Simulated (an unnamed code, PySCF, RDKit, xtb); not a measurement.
# Solving Si2H4BrClO, step by step, part 2 of 2

Given the formula Si2H4BrClO and nothing else, which arrangement of the atoms is the most stable in the gas at 298.15 K, and what are its properties?

xtb, the unnamed code and PySCF; isolated molecules. The steps go on from the part before.

### Step 12. Putting it together

Energies in kcal/mol from c634b; G adds the thermal terms to the CCSD(T)/def2-SVP + MP2/def2-TZVPP - MP2/def2-SVP energy. The columns left of the relaxed level are at the tight-binding geometries.

```
label               SMILES     spin  GFN2-xTB  HF/STO-3G  r2SCAN-D4/def2-SVP  B3LYP/6-31G*  HF/def2-SVP  MP2/def2-SVP  CCSD(T)/def2-SVP + MP2/def2-TZVPP - MP2/def2-SVP    G  share at equilibrium     T1
c634b    Cl[SiH2]O[SiH2]Br  singlet       0.0        0.0                 0.0           0.0          0.0           0.0                                               0.0  0.0                55.2 %  0.009
c906b  [SiH3]O[Si@H](Cl)Br  singlet       4.9        1.4                -0.3           1.2          1.6           0.3                                               0.8  0.1                44.8 %  0.009
```

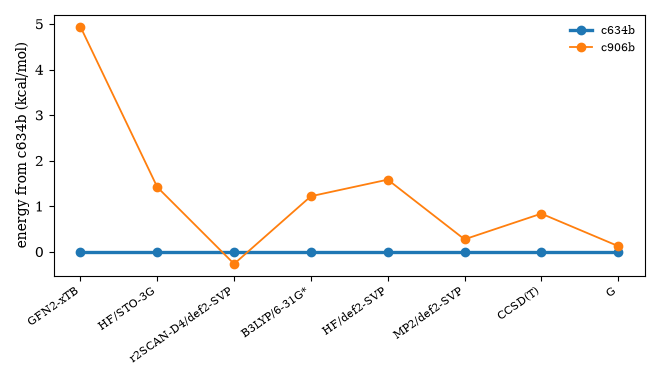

The finalists at each level, measured from c634b.

Lowest found: c634b, `Cl[SiH2]O[SiH2]Br`, a singlet of point group C1. Bond lengths: Cl2–Si4 2.074 Å, O3–Si4 1.644 Å, Br1–Si5 2.243 Å, O3–Si5 1.645 Å, Si4–H6 1.476 Å, Si4–H7 1.477 Å, Si5–H8 1.477 Å, Si5–H9 1.478 Å. Some angles: Cl2–Si4–O3 110.4°, Si4–O3–Si5 153.6°, Br1–Si5–O3 110.8°, Cl2–Si4–H6 107.7°, Cl2–Si4–H7 107.4°, O3–Si4–H6 108.0°, O3–Si4–H7 110.5°, Br1–Si5–H8 107.6°, Br1–Si5–H9 107.3°, O3–Si5–H8 108.1°.

```xyz
9

Br   -1.2682    1.6896   -2.8774
Cl    2.5363   -1.4108   -1.0532
O     1.6421    1.4811   -1.5210
Si    2.7257    0.3795   -2.0835
Si    0.1260    1.9977   -1.1473
H     4.0822    0.9024   -1.8288
H     2.4799    0.0956   -3.5122
H     0.1890    3.4482   -0.8782
H    -0.4139    1.2311   -0.0050
```

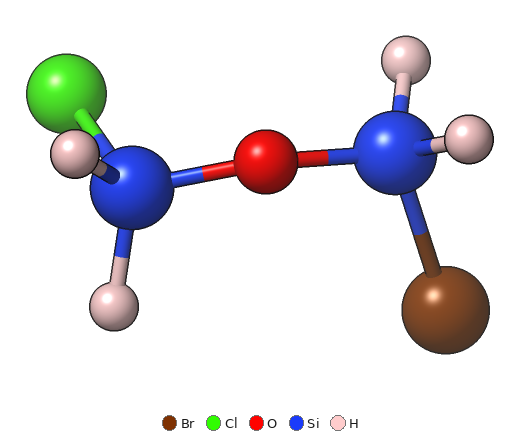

The lowest structure found, seen from a chosen angle (bromine brown, chlorine green, oxygen red, silicon blue, hydrogen pink).

### Step 13. Density, orbitals and dipole (PBE0/def2-SVPD)

Contents of input.yaml:

```yaml
crystal:
  periodic: [false, false, false]
  atoms:
    - symbol: Br
      position_ang: [-1.268213, 1.689572, -2.877438]
    - symbol: Cl
      position_ang: [2.536328, -1.410842, -1.053175]
    - symbol: O
      position_ang: [1.642050, 1.481058, -1.520979]
    - symbol: Si
      position_ang: [2.725693, 0.379491, -2.083494]
    - symbol: Si
      position_ang: [0.126036, 1.997735, -1.147278]
    - symbol: H
      position_ang: [4.082195, 0.902444, -1.828828]
    - symbol: H
      position_ang: [2.479851, 0.095627, -3.512221]
    - symbol: H
      position_ang: [0.189040, 3.448214, -0.878215]
    - symbol: H
      position_ang: [-0.413932, 1.231132, -0.004955]
basis:
  gaussian:
    orbitals: def2-SVPD
total_charge: 0
hamiltonian:
  xc: {name: PBE0}
output: {forces: true, orbitals: {seedname: orbitals}}
```

The run is started by

```
$ dft run input.yaml --threads 2 --pin off --max-ram 4350MiB --events-out events.jsonl --progress --plain --runs-dir runs
```

Log, cut to the lines that bear on the results:

```text
Warning: RAYON_NUM_THREADS=2 ignored (pool sized by the plan → 2); use --threads N
Functional definition: PBE0
  name "PBE0"
[...]
1635 factors; integrals over basis functions are off by at most 8.1e-4 eV
[...]
mean field -100401.66272995 eV, -3689.6930506345 hartree, gradient 7.5e-5 eV, S^2 0.000000; 0 other end points of the search recorded, 0 dependent functions left out
[...]
Atom 4 at     0.126036     1.997735    -1.147278 Å, force    -0.326245     0.019237    -0.114626 eV/Å
Atom 5 at     4.082195     0.902444    -1.828828 Å, force     0.094929     0.036680     0.051803 eV/Å
Atom 6 at     2.479851     0.095627    -3.512221 Å, force    -0.053777    -0.028024    -0.093250 eV/Å
Atom 7 at     0.189040     3.448214    -0.878215 Å, force     0.011191     0.114351    -0.011489 eV/Å
Atom 8 at    -0.413932     1.231132    -0.004955 Å, force    -0.034664    -0.087001     0.063978 eV/Å
Dipole moment:     0.161732     0.232379     0.054934 e Å
```

It took 4.2 s on 2 threads of Intel Xeon 6975P-C (Granite Rapids), shared host.

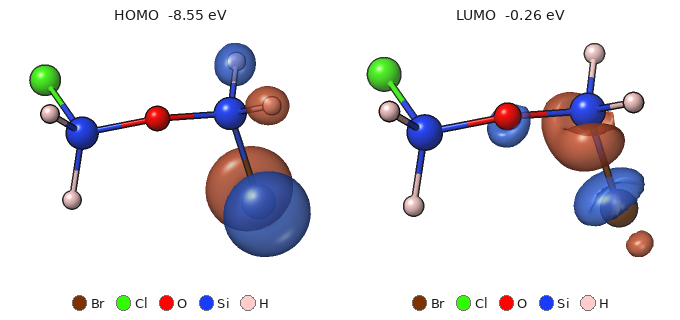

Frontier orbitals of this run, surfaces at ±0.2 Å^-3/2.

### Step 14. Frequencies after a tight-binding relaxation (GFN2-xTB)

Contents of start.xyz:

```xyz
9
c634b
Br    -1.268213     1.689572    -2.877438
Cl     2.536328    -1.410842    -1.053175
O      1.642050     1.481058    -1.520979
Si     2.725693     0.379491    -2.083494
Si     0.126036     1.997735    -1.147278
H      4.082195     0.902444    -1.828828
H      2.479851     0.095627    -3.512221
H      0.189040     3.448214    -0.878215
H     -0.413932     1.231132    -0.004955
```

The run is started by

```
$ xtb start.xyz --gfn 2 --ohess tight
```

Log, cut to the lines that bear on the results:

```text
[...]
         ::                     SUMMARY                     ::
         :::::::::::::::::::::::::::::::::::::::::::::::::::::
         :: total energy             -18.417730028864 Eh    ::
         :: gradient norm              0.000227987190 Eh/a0 ::
         :: HOMO-LUMO gap              5.693922947618 eV    ::
         ::.................................................::
         :: SCC energy               -18.504509452308 Eh    ::
         :: -> isotropic ES            0.062328418901 Eh    ::
         :: -> anisotropic ES         -0.011237145749 Eh    ::
         :: -> anisotropic XC         -0.025355866698 Eh    ::
         :: -> dispersion             -0.008013707888 Eh    ::
         :: repulsion energy           0.086779423444 Eh    ::
         :: add. restraining           0.000000000000 Eh    ::
         :: total charge               0.000000000000 e     ::
         :::::::::::::::::::::::::::::::::::::::::::::::::::::
[...]
          | TOTAL ENERGY              -18.417730028878 Eh   |
          | TOTAL ENTHALPY            -18.367731070000 Eh   |
          | TOTAL FREE ENERGY         -18.412428116766 Eh   |
          | GRADIENT NORM               0.000228192801 Eh/α |
[...]
```

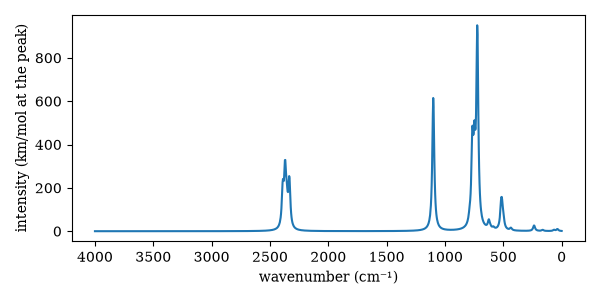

Harmonic infrared spectrum, unscaled, lines broadened by 10 cm⁻¹.

### Step 15. Electronic excitations (TD-B3LYP/def2-SVPD)

An in-house driver calls PySCF's response routines at TD-B3LYP/def2-SVPD; it has no typed input.

Log:

```text
coarse grid: 41544 points
cycle   1  E = -3690.4330962524  dE = -6.975e-01  |g| = 7.807e-01  |ddm| = 4.046e+00
cycle   2  E = -3690.1621021699  dE =  2.710e-01  |g| = 1.404e+00  |ddm| = 2.020e+00
cycle   3  E = -3690.5451308596  dE = -3.830e-01  |g| = 1.420e-01  |ddm| = 1.301e+00
cycle   4  E = -3690.5498596971  dE = -4.729e-03  |g| = 5.554e-02  |ddm| = 2.856e-01
cycle   5  E = -3690.5507603184  dE = -9.006e-04  |g| = 9.596e-03  |ddm| = 8.986e-02
cycle   6  E = -3690.5507715633  dE = -1.124e-05  |g| = 1.420e-03  |ddm| = 1.136e-02
cycle   7  E = -3690.5507719497  dE = -3.864e-07  |g| = 5.136e-04  |ddm| = 2.919e-03
final grid: 81368 points
cycle   8  E = -3690.5507672887  dE = -9.704e-09  |g| = 6.477e-04  |ddm| = 2.973e-03
cycle   9  E = -3690.5507672273  dE =  6.146e-08  |g| = 8.218e-04  |ddm| = 2.161e-03
cycle  10  E = -3690.5507673986  dE = -1.713e-07  |g| = 4.969e-05  |ddm| = 1.175e-03
cycle  11  E = -3690.5507673990  dE = -4.748e-10  |g| = 1.368e-05  |ddm| = 5.806e-05
converged SCF energy = -3690.5507673990

Static polarisability (au): isotropic 89.491, principal 82.295 84.972 101.207

Singlet excitations
state   eV       nm        f      main configurations
  1   6.6839    185.5   0.02304   H->L 0.98
  2   6.9253    179.0   0.00048   H->L+1 0.95
  3   6.9458    178.5   0.02900   H-1->L 0.94
  4   7.2857    170.2   0.02204   H-1->L+1 0.87
  5   7.4301    166.9   0.00182   H-2->L+1 0.68, H-2->L 0.23
  6   7.5112    165.1   0.00960   H->L+2 0.54, H-2->L+2 0.19, H->L+3 0.18
  7   7.5346    164.6   0.01730   H-2->L+2 0.52, H->L+3 0.23, H-1->L+2 0.10
  8   7.5552    164.1   0.00688   H->L+3 0.51, H->L+2 0.38

Triplet excitations (Tamm-Dancoff, eV): 6.2841 6.5036 6.7708
```

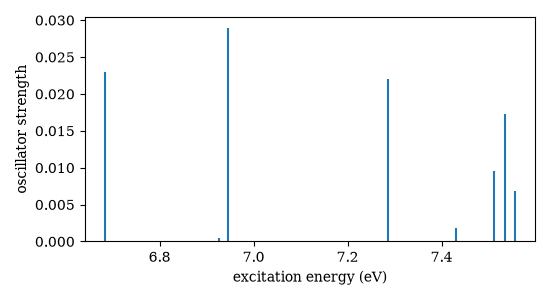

Vertical excitations as sticks.

The roots found:

```
excited state  energy (eV)  strength
            1        6.684    0.0230
            2        6.925    0.0005
            3        6.946    0.0290
            4        7.286    0.0220
            5        7.430    0.0018
            6        7.511    0.0096
            7        7.535    0.0173
            8        7.555    0.0069
```

### Step 16. NMR shieldings (GIAO PBE0/pcSseg-1)

An in-house driver calls PySCF's response routines at GIAO PBE0/pcSseg-1; it has no typed input.

Log:

```text
coarse grid: 41544 points
cycle   1  E = -3689.9403881423  dE = -8.307e-01  |g| = 1.002e+00  |ddm| = 2.908e+00
cycle   2  E = -3689.7742157816  dE =  1.662e-01  |g| = 1.250e+00  |ddm| = 1.354e+00
cycle   3  E = -3690.0366713655  dE = -2.625e-01  |g| = 2.901e-01  |ddm| = 1.019e+00
cycle   4  E = -3690.0509892464  dE = -1.432e-02  |g| = 5.632e-02  |ddm| = 2.328e-01
cycle   5  E = -3690.0516877330  dE = -6.985e-04  |g| = 1.664e-02  |ddm| = 7.488e-02
cycle   6  E = -3690.0517469445  dE = -5.921e-05  |g| = 2.903e-03  |ddm| = 1.824e-02
cycle   7  E = -3690.0517478900  dE = -9.454e-07  |g| = 7.084e-04  |ddm| = 3.299e-03
final grid: 81368 points
cycle   8  E = -3690.0517511648  dE = -2.577e-08  |g| = 8.338e-04  |ddm| = 1.829e-03
cycle   9  E = -3690.0517511450  dE =  1.984e-08  |g| = 9.519e-04  |ddm| = 1.718e-03
cycle  10  E = -3690.0517512636  dE = -1.186e-07  |g| = 3.966e-05  |ddm| = 8.578e-04
cycle  11  E = -3690.0517512640  dE = -3.702e-10  |g| = 1.154e-05  |ddm| = 4.690e-05
converged SCF energy = -3690.0517512640

GIAO shielding tensors (ppm)
atom      isotropic    diamagn.    paramagn.     s11        s22        s33       span
  0 Br    2552.748    3125.216    -572.467   2143.194   2653.778   2861.274    718.080
  1 Cl     896.638    1150.472    -253.835    720.824    950.149   1018.940    298.115
  2 O      252.235     399.053    -146.818    207.930    259.535    289.240     81.310
  3 Si     369.852     877.053    -507.202    350.459    369.096    390.000     39.541
  4 Si     364.079     876.981    -512.903    332.128    367.146    392.963     60.835
  5 H       25.907      25.404       0.503     21.592     24.331     31.799     10.207
  6 H       25.778      26.209      -0.431     21.893     24.906     30.535      8.643
  7 H       25.622      26.608      -0.986     20.882     24.253     31.732     10.849
  8 H       25.486      30.999      -5.514     21.166     24.429     30.861      9.695
```

Isotropic shieldings, averaged over atoms that the bond graph makes equivalent (absolute, not shifts; non-relativistic, which misses 10 ppm and more beside bromine and heavier atoms):

```
 atoms  shielding (ppm)
   Br1           2552.7
   Cl2            896.6
    O3            252.2
   Si4            369.9
   Si5            364.1
H6, H7            25.84
H8, H9            25.55
```

### Step 17. The cation at the same geometry (PBE0/def2-SVPD)

Contents of input.yaml:

```yaml
crystal:
  periodic: [false, false, false]
  atoms:
    - {symbol: Br, position_ang: [-1.268213, 1.689572, -2.877438]}
    - {symbol: Cl, position_ang: [2.536328, -1.410842, -1.053175]}
    - {symbol: O, position_ang: [1.642050, 1.481058, -1.520979]}
    - {symbol: Si, position_ang: [2.725693, 0.379491, -2.083494]}
    - {symbol: Si, position_ang: [0.126036, 1.997735, -1.147278]}
    - {symbol: H, position_ang: [4.082195, 0.902444, -1.828828]}
    - {symbol: H, position_ang: [2.479851, 0.095627, -3.512221]}
    - {symbol: H, position_ang: [0.189040, 3.448214, -0.878215]}
    - {symbol: H, position_ang: [-0.413932, 1.231132, -0.004955]}
basis:
  gaussian: {orbitals: def2-SVPD}
total_charge: 1
magnetization: {spin_polarized: true, initial_magnetization: 1}
hamiltonian: {xc: {name: PBE0}}
```

The run is started by

```
$ dft run input.yaml --threads 2 --pin off --max-ram 4350MiB --events-out events.jsonl --progress --plain --runs-dir runs
```

Log, cut to the lines that bear on the results:

```text
Warning: RAYON_NUM_THREADS=2 ignored (pool sized by the plan → 2); use --threads N
[... 2 set-up lines as earlier in the session ...]
[...]
1635 factors; integrals over basis functions are off by at most 8.1e-4 eV
[...]
mean field -100391.15589058 eV, -3689.3069314095 hartree, gradient 9.9e-6 eV, S^2 0.753654; 8 other end points of the search recorded, 0 dependent functions left out
reference -100391.15594664 eV, -3689.3069334694 hartree; 46, 45 occupied and 125, 126 virtual orbitals, 1635 factors
Total energy: -100391.15594664 eV, -3689.3069334694 hartree
```

Run time: 26 s. Hardware: 2 threads of Intel Xeon 6975P-C (Granite Rapids), shared host; peak memory 0.84 GiB.

Difference from the parent: 10.51 eV.

### Step 18. The anion at the same geometry (PBE0/def2-SVPD)

Edit input.yaml of step 17 so:

```diff
@@ -1 +1,4 @@
+basis:
+  gaussian:
+    orbitals: def2-SVPD
 crystal:
@@ -12,6 +15,9 @@
     - {symbol: H, position_ang: [-0.413932, 1.231132, -0.004955]}
-basis:
-  gaussian: {orbitals: def2-SVPD}
-total_charge: 1
-magnetization: {spin_polarized: true, initial_magnetization: 1}
-hamiltonian: {xc: {name: PBE0}}
+total_charge: -1
+magnetization:
+  spin_polarized: true
+  initial_magnetization: 1
+hamiltonian:
+  xc: pbe0
+scf:
+  lower_state_search: off
```

The run is started by

```
$ dft run input.yaml --threads 2 --pin off --max-ram 4350MiB --events-out events.jsonl --progress --plain --runs-dir runs
```

Log, cut to the lines that bear on the results:

```text
Warning: RAYON_NUM_THREADS=2 ignored (pool sized by the plan → 2); use --threads N
[... 2 set-up lines as earlier in the session ...]
[...]
1635 factors; integrals over basis functions are off by at most 8.1e-4 eV
[...]
mean field -100400.60468756 eV, -3689.6541682939 hartree, gradient 8.1e-6 eV, S^2 0.751532; 0 other end points of the search recorded, 0 dependent functions left out
reference -100400.60473473 eV, -3689.6541700271 hartree; 47, 46 occupied and 124, 125 virtual orbitals, 1635 factors
Total energy: -100400.60473473 eV, -3689.6541700271 hartree
Checks for a lower state left out: stability, starts, cluster_reference, orbital_swaps, neighbouring_geometries, increment
```

Wall time 10 s (2 threads of Intel Xeon 6975P-C (Granite Rapids), shared host); peak memory 0.59 GiB.

Parent less the species with the added electron: -1.06 eV. The extra electron isn't bound at this geometry, so the number measures the basis, not the molecule.

### Step 19. The triplet at the same geometry (PBE0/def2-SVPD)

Edit input.yaml of step 18 so:

```diff
@@ -1,4 +1 @@
-basis:
-  gaussian:
-    orbitals: def2-SVPD
 crystal:
@@ -15,9 +12,9 @@
     - {symbol: H, position_ang: [-0.413932, 1.231132, -0.004955]}
-total_charge: -1
+basis:
+  gaussian:
+    orbitals: def2-SVPD
 magnetization:
   spin_polarized: true
-  initial_magnetization: 1
+  initial_magnetization: 2
 hamiltonian:
-  xc: pbe0
-scf:
-  lower_state_search: off
+  xc: {name: PBE0}
```

The run is started by

```
$ dft run input.yaml --threads 2 --pin off --max-ram 4350MiB --events-out events.jsonl --progress --plain --runs-dir runs
```

Log, cut to the lines that bear on the results:

```text
Warning: RAYON_NUM_THREADS=2 ignored (pool sized by the plan → 2); use --threads N
[... 2 set-up lines as earlier in the session ...]
[...]
1635 factors; integrals over basis functions are off by at most 8.1e-4 eV
[...]
mean field -100395.10226448 eV, -3689.4519579754 hartree, gradient 1.5e-5 eV, S^2 2.004251; 7 other end points of the search recorded, 0 dependent functions left out
reference -100395.10231414 eV, -3689.4519598000 hartree; 47, 45 occupied and 124, 126 virtual orbitals, 1635 factors
Total energy: -100395.10231414 eV, -3689.4519598000 hartree
```

Run time: 25 s. Hardware: 2 threads of Intel Xeon 6975P-C (Granite Rapids), shared host; peak memory 0.82 GiB.

It lies 6.56 eV above the singlet.

### Step 20. Outcome

What follows sums up all 2 parts.

```
                                               quantity                                                                    value
                                 lowest structure found                                           Cl[SiH2]O[SiH2]Br, singlet, C1
                                          next finalist                   [SiH3]O[Si@H](Cl)Br, singlet, 0.1 kcal/mol higher in G
              share at equilibrium, among the finalists                                                                   55.2 %
                                                 funnel  39 starts, 39 minima at GFN2-xTB, 7 screening runs, 4 relaxed, 2 ranked
harmonic wavenumbers, lowest and highest (B3LYP/6-31G*)                                                         16 and 2319 cm⁻¹
                    rotational constants, same geometry                                             0.108, 0.01879, 0.01794 cm⁻¹
                         dipole moment (PBE0/def2-SVPD)                                                                   1.39 D
                           HOMO energy (PBE0/def2-SVPD)                                                                 -8.55 eV
                           LUMO energy (PBE0/def2-SVPD)                                                                 -0.26 eV
                         HOMO–LUMO gap (PBE0/def2-SVPD)                                                                  8.29 eV
                 lowest excitation (TD-B3LYP/def2-SVPD)                                                      6.68 eV (f = 0.023)
           strongest of the states computed, same level                                                      6.95 eV (f = 0.029)
    lowest triplet excitation, same level, Tamm-Dancoff                                                                  6.28 eV
                             vertical ionisation energy                                                                 10.51 eV
                             vertical electron affinity                       -1.06 eV (unbound: the value depends on the basis)
                          vertical triplet less singlet                                                                 +6.56 eV
```

What this shows: `Cl[SiH2]O[SiH2]Br` comes out lowest. Its margin of 0.1 kcal/mol is inside the likely error of CCSD(T)/def2-SVP + MP2/def2-TZVPP - MP2/def2-SVP with harmonic terms (about 1.5 kcal/mol), so the order of the first two is not settled. GFN2-xTB, HF/STO-3G, B3LYP/6-31G*, HF/def2-SVP and MP2/def2-SVP already put its bonding pattern lowest among the structures in one piece; r2SCAN-D4/def2-SVP favours the singlet [SiH3]O[Si@H](Cl)Br. One minimum inside the window was never screened. Lowest found is not proven lowest: the search is finite, and each finalist counts with one conformer. Patterns outside the rules of the enumeration were met only by chance.
